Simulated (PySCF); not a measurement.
**BClH$_{3}$O$_{4}$Si (doublet): density, localisation and related maps**

Input file:

```
{"job": {"kind": "epr"}, "charge": 0, "multiplicity": 2}
Si    -1.466076     0.039437    -0.710296
Cl    -2.541625     1.215066     0.579305
O      0.113743     0.440906    -0.766913
B      1.149803     0.166681     0.119197
O      1.052501    -0.797129     1.071773
O      2.273081     0.908247    -0.008330
O     -1.655546    -1.431327     0.096629
H     -2.032189     0.060014    -2.068828
H      0.211106    -1.274583     1.051175
H      2.936783     0.647094     0.637775
```

Command:

```sh
OMP_NUM_THREADS=1 python cluster_run.py task.json out
```

Geometry: PBE0-D3(BJ)/def2-SVP.

Theory: PySCF 2.14.0, density-fitted response routines, UKS B3LYP, IGLO-III on B Cl O Si, pcH-1 on H, non-relativistic, mean-field spin-orbit, GIAO.

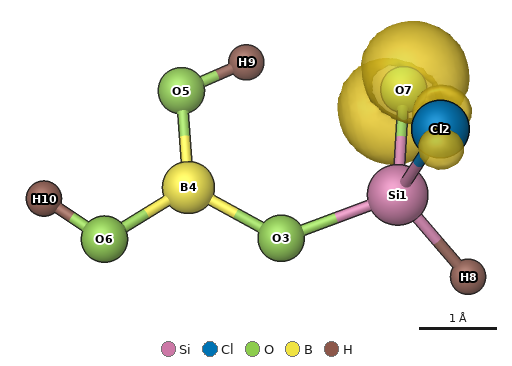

Figure 1. Isosurfaces of the spin density at +0.06 (yellow) and −0.06 e/Å³ (cyan), seen at a tilt.

> Describe the spin distribution.

The unpaired spin (1 electron) lies mostly on O7 (about 0.8) and Cl2 (about 0.1), in electrons by Hirshfeld's partition. Only one sign reaches the isovalue.

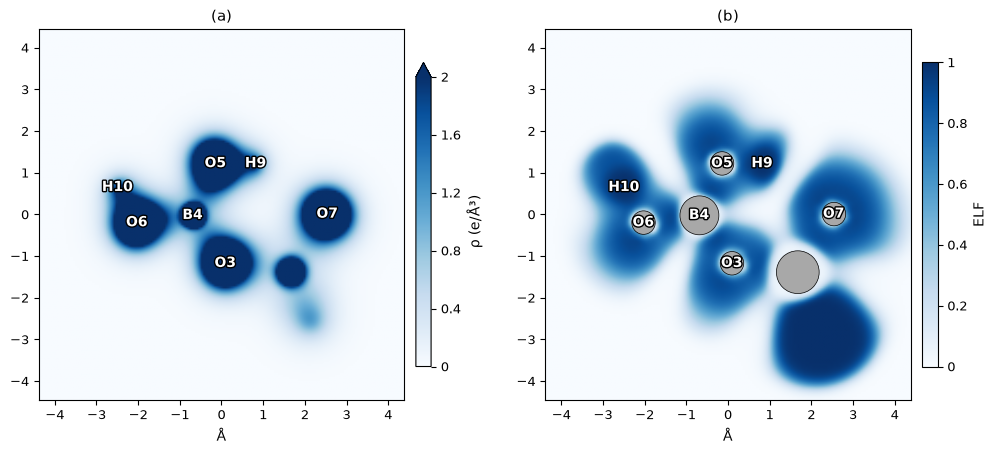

Figure 2. (a) electron density; (b) ELF on the plane of atoms B4, O6 and H10. Grey discs cover the atomic cores in the ELF map.

> Interpret the plot.

Atoms in the plane: O, B and H. B–O (1.35 Å): ρ at the midpoint is about 2.2 e/Å³; the ELF peaks at about 0.90 between the atoms (a polar covalent bond). O–H (0.96 Å): ρ at the midpoint is about 3.7 e/Å³; the ELF climbs to about 1 towards the hydrogen, as it does in any bond to H: an ordinary covalent bond to hydrogen. The ELF also peaks beside O3, O6, O7 and O5, away from the bonds: non-bonding electrons, paired or unpaired.

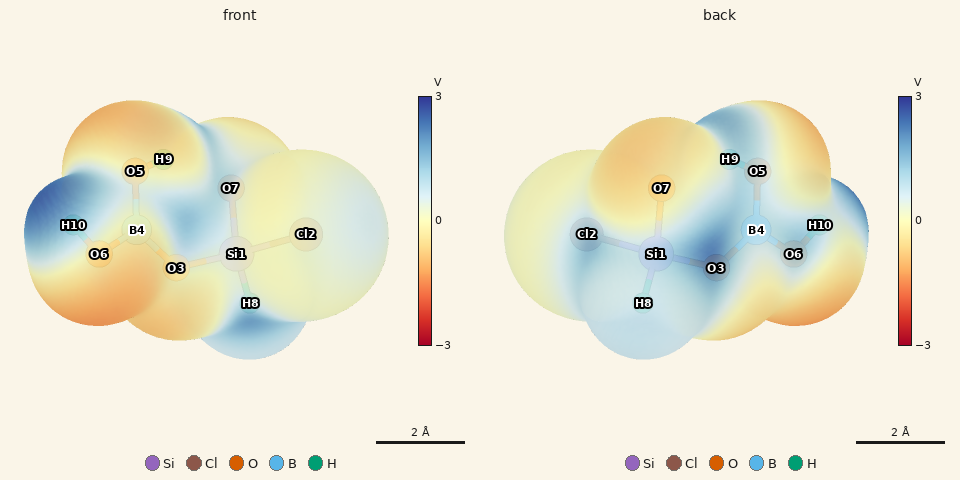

Figure 3. The molecular electrostatic potential painted on the density surface at 0.002 e/bohr³, seen from the front and from behind; the colour scale runs from red (negative) to blue (positive).

> Where is the surface potential most negative and most positive?

The most negative region (about −1.3 V) lies over O6, the most positive (about +2.5 V) over H10. Cl2 shows a σ-hole: about +0.6 V at the tip opposite its bond, against about 0.0 V on its flanks. O6 is a likely acceptor of a hydrogen bond.

Run time: the PySCF run behind this (10 atoms in its input) needed 97 s of wall time on one thread of Arm Neoverse V1, with a peak memory of 0.98 GiB. The host was shared with other jobs.
